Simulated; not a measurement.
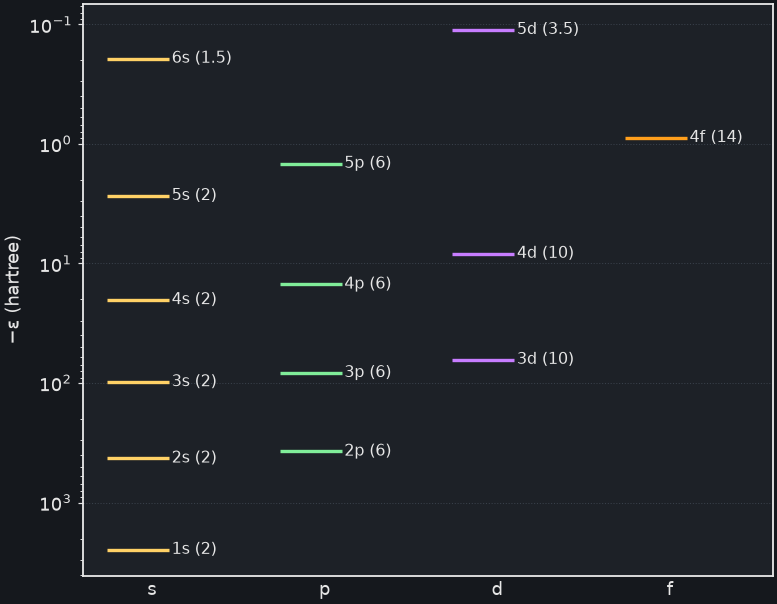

**Figure 1.** All occupied levels, on a logarithmic scale of binding energy, are drawn by angular momentum (occupations in brackets). The highest occupied level is 5d at −0.111 hartree. The highest 4 occupied levels, from the top down, are 5d (−0.111 hartree), 6s (−0.193 hartree), 4f (−0.888 hartree), 5p (−1.46 hartree).

**Run report: Ta, atomic calculation**

- system: atomic tantalum (Ta) in the configuration [Xe] 4f14 5d3.5 6s1.5.
- method: scalar-relativistic Kohn-Sham, r2SCAN, spin-unpolarised, spherical densities, finite nucleus (the in-house radial solver)

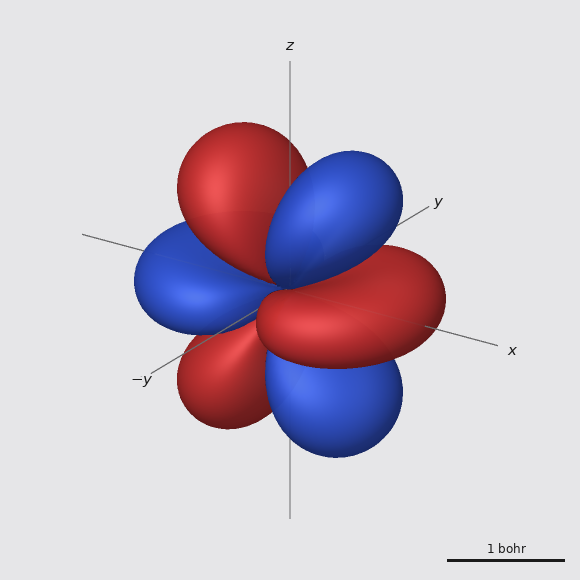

**Figure 2.** One occupied orbital is shown. The surface of constant |ψ| that holds about 95 % of the electron is drawn, blue where ψ is positive and red where it is negative. The radial function comes from the spherical calculation and is multiplied by a real spherical harmonic; the overall sign is chosen so that the largest lobe of P(r) is positive; at the scalar-relativistic level it is the large component. It is 4f(xz²). It has the nodal plane yz and two cones about z and no radial node. The maximum of P² lies at 0.443 bohr, ⟨r⟩ = 0.639 bohr, 90 % of the charge lies within 1.07 bohr, and the eigenvalue is −24.2 eV, with 14 electrons in the shell.

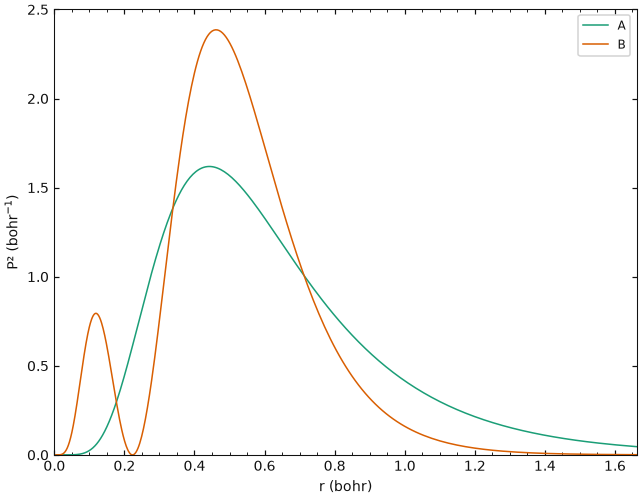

**Figure 3.** The radial probability densities P² of 4d and 4f. A is 4f; B is 4d. 4d: outer maximum at 0.462 bohr, ⟨r⟩ = 0.523 bohr, 1 node, eigenvalue −225.2 eV; 4f: outer maximum at 0.443 bohr, ⟨r⟩ = 0.639 bohr, 0 nodes, eigenvalue −24.2 eV.

Input and output of the run follow.

The input:
```
Z 73
configuration [Xe] 4f14 5d3.5 6s1.5
relativity scalar-relativistic
functional r2scan,r2scan
spin unpolarised
nucleus finite rms 5.3507 fm
c 137.035999084
```

Energies in input and log are in hartree, lengths in bohr (the nuclear radius in fm).

Output:
```
1s      1   2.0000       -2478.25334116
2s      1   2.0000        -426.70496979
2p      1   6.0000        -373.85894231
3s      1   2.0000         -98.08463640
3p      1   6.0000         -82.29050484
3d      1  10.0000         -63.82566628
4s      1   2.0000         -20.17625846
4p      1   6.0000         -14.97241216
4d      1  10.0000          -8.27561273
4f      1  14.0000          -0.88816850
5s      1   2.0000          -2.71676321
5p      1   6.0000          -1.46248574
5d      1   3.5000          -0.11100752
6s      1   1.5000          -0.19312074
Etot -15603.900194171712
Ekin 17139.753443860547
Encl -38535.896242858194
Eh 6107.863821928993
Exc -315.6212171030575
err 6.570135548960503e-07
it 13
```

Orbitals:

```csv
orbital,occupation,energy (eV),⟨r⟩ (bohr),outer maximum (bohr)
1s,2,−67436.7,0.01867,0.0117
2s,2,−11611.2,0.07894,0.0668
2p,6,−10173.2,0.07057,0.0548
3s,2,−2669.0,0.2046,0.188
3p,6,−2239.2,0.2047,0.186
3d,10,−1736.8,0.1857,0.152
4s,2,−549.024,0.4589,0.429
4p,6,−407.420,0.4875,0.450
4d,10,−225.191,0.5231,0.462
5s,2,−73.927,1.104,0.990
5p,6,−39.796,1.296,1.12
4f,14,−24.168,0.6391,0.443
6s,1.5,−5.255,3.365,2.83
5d,3.5,−3.021,2.312,1.58
```

Key numbers:

- outcome: converged
- total energy: −15603.9002 hartree
- kinetic energy: 17139.7534 hartree
- electron–nucleus energy: −38535.8962 hartree
- Hartree energy: 6107.8638 hartree
- exchange–correlation energy: −315.621217 hartree
- radius at density 0.001 e/bohr³: 4.88 bohr
- SCF iterations: 13
- hardware: 1 CPU thread, shared host

Run time: the run behind this needed 0.15 s of wall time on one thread (processor not recorded).
